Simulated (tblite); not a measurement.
# Frequency calculation, with input and output: C$_{2}$H$_{6}$ClNSi

The run: frequency calculation of C$_{2}$H$_{6}$ClNSi. Method and program: GFN2-xTB, R-SCC (tblite 0.8.0).

The geometry was optimised with GFN2-xTB.

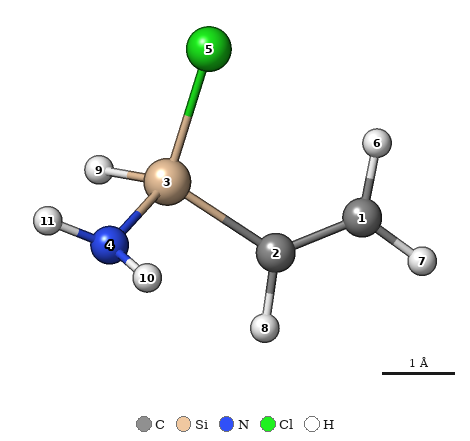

*The input geometry (ball-and-stick view, seen at a tilt; atoms are numbered from 1 in the order of the input).*

Bond lengths as drawn: Cl–Si 2.04 Å, C–C 1.32 Å, C–H 1.08 Å, C–Si 1.88 Å, H–N 1.01 Å, H–Si 1.46 Å and N–Si 1.72 Å.

**Results in brief**

- outcome: converged
- total energy: −16.558352 hartree
- basis functions: 36
- largest force: 0.001 eV/Å
- HOMO: −10.84 eV
- LUMO: −6.43 eV
- zero-point energy: 0.076486 hartree
- dipole moment: 2.06 D
- wavenumbers, lowest and highest: 51 and 3509 cm⁻¹
- hardware: 1 thread of Intel Xeon @ 2.50GHz (Skylake/Cascade Lake), 189 GiB of memory available, shared host
- wall time: 1.1 s
- peak memory: 0.068 GiB

**The input (script.py)**
```python
# GFN2-xTB harmonic vibrations
import json
import numpy as np
from tblite.interface import Calculator
from tblite.interface import symbols_to_numbers
from ase.data import atomic_masses

symbols = list(map(str, np.loadtxt("start.xyz", skiprows=2, usecols=0, dtype=str, ndmin=1)))
numbers = np.array(symbols_to_numbers(symbols))
positions = np.loadtxt("start.xyz", skiprows=2, usecols=(1, 2, 3), ndmin=2) / 0.529177210903

calculator = Calculator("GFN2-xTB", numbers, positions, charge=0, uhf=0)
calculator.set("verbosity", 0)
calculator.set("accuracy", 0.01)
result = calculator.singlepoint()
h = 0.005  # bohr
n = positions.size
H, D = np.zeros((n, n)), np.zeros((n, 3))
for a in range(n):
    g, d = [], []
    for sign in (1, -1):
        x = positions.ravel().copy()
        x[a] += sign * h
        calculator.update(x.reshape(-1, 3))
        y = calculator.singlepoint()
        g.append(y.get('gradient').ravel())
        d.append(y.get('dipole'))
    H[a], D[a] = (g[0] - g[1]) / (2 * h), (d[0] - d[1]) / (2 * h)
mass = np.repeat(atomic_masses[numbers], 3)
H = (H + H.T) / 2 / np.sqrt(np.outer(mass, mass))
# project out translations and rotations
com = positions - atomic_masses[numbers] @ positions / atomic_masses[numbers].sum()
T = [np.tile(v, len(numbers)) for v in np.eye(3)] + [np.cross(com, v).ravel() for v in np.eye(3)]
U, sv, _ = np.linalg.svd((np.array(T) * np.sqrt(mass)).T)
Q = U[:, (sv > 1e-3 * sv.max()).sum():]
w, V = np.linalg.eigh(Q.T @ H @ Q)
freq = np.sign(w) * np.sqrt(np.abs(w)) * 5140.487
inten = (((Q @ V).T / np.sqrt(mass)) @ D) ** 2
inten = inten.sum(axis=1) * 974.88
print(f"E = {result.get('energy'):.8f} Eh, max gradient {np.abs(result.get('gradient')).max():.2e} Eh/bohr")
print("mode   frequency/cm^-1   IR/(km/mol)")
for i, (v, s) in enumerate(zip(freq, inten), 1):
    print(f"{i:4d} {v:14.2f} {s:14.3f}")
zpe = freq[freq > 0].sum() / 2 / 219474.63
print(f"imaginary modes: {(freq < -10).sum()}, zero-point energy {zpe:.6f} Eh = {zpe * 2625.4996:.4f} kJ/mol")
out = {k: np.asarray(result.get(k)).tolist() for k in ("energy", "gradient", "charges", "dipole", "orbital-energies", "orbital-occupations")}
out.update(symbols=symbols, positions=(positions * 0.529177210903).tolist(), frequencies=freq.tolist(), intensities=inten.tolist(), zpe=zpe)
json.dump(out, open("results.json", "w"))
```

**File start.xyz**
```
11
start geometry
C     -2.027704    -0.220491     0.228842
C     -0.773502    -0.611319     0.392423
Si     0.734480     0.508077     0.297109
N      1.899193    -0.322504    -0.657827
Cl     0.167536     2.313666    -0.463408
H     -2.276571     0.804817     0.005779
H     -2.862817    -0.900655     0.303744
H     -0.581490    -1.652825     0.616563
H      1.371633     0.769819     1.583648
H      1.609362    -0.834459    -1.475412
H      2.805380     0.088873    -0.810961
```

Run as:
```bash
python script.py
```

**What the program printed**
```
E = -16.55835220 Eh, max gradient 2.75e-05 Eh/bohr
mode   frequency/cm^-1   IR/(km/mol)
   1          50.61          0.135
   2         118.48          3.903
   3         165.76         14.726
   4         178.19          3.470
   5         215.92         13.469
   6         353.18          2.174
   7         435.10          9.685
   8         491.65        256.249
   9         497.27        107.668
  10         629.84        111.739
  11         669.20         98.633
  12         714.54        174.848
  13         824.07        139.407
  14         906.98        146.315
  15         925.79         19.578
  16        1010.86         15.689
  17        1030.35         13.733
  18        1273.88         11.580
  19        1419.59         10.178
  20        1515.47         61.221
  21        1670.75         14.294
  22        2272.25        238.142
  23        3042.84         37.894
  24        3074.96         41.019
  25        3102.84         55.607
  26        3474.72          9.492
  27        3508.57          0.146
imaginary modes: 0, zero-point energy 0.076486 Eh = 200.8150 kJ/mol
```

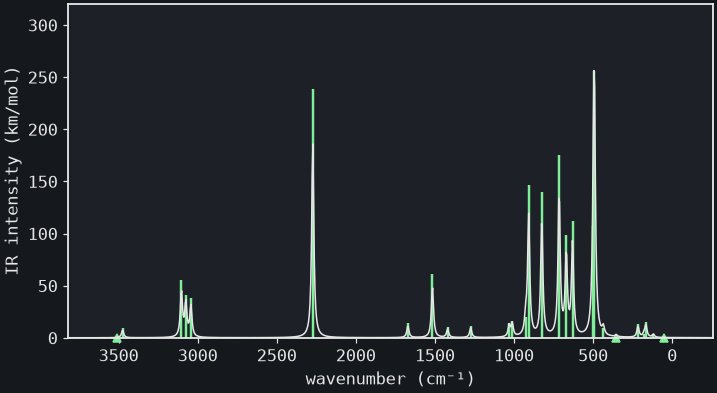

*Harmonic infrared spectrum, unscaled: sticks (degenerate modes added up, dark ones marked on the axis) with a Lorentzian envelope of 16 cm⁻¹ full width, scaled to the tallest stick.*

27 modes from 51 to 3509 cm⁻¹, none imaginary. The strongest line is at 492 cm⁻¹ (256 km/mol).

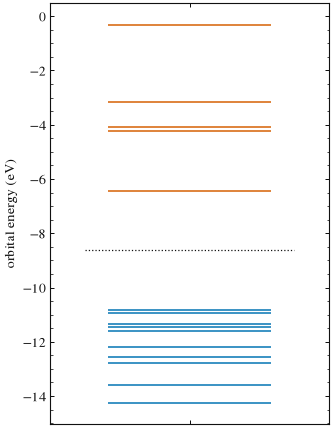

*Orbital energies near the frontier; the dotted line parts filled from empty levels, and levels within 0.02 eV of each other stand side by side.*

Highest filled −10.84 eV, lowest empty −6.43 eV, 4.41 eV apart.
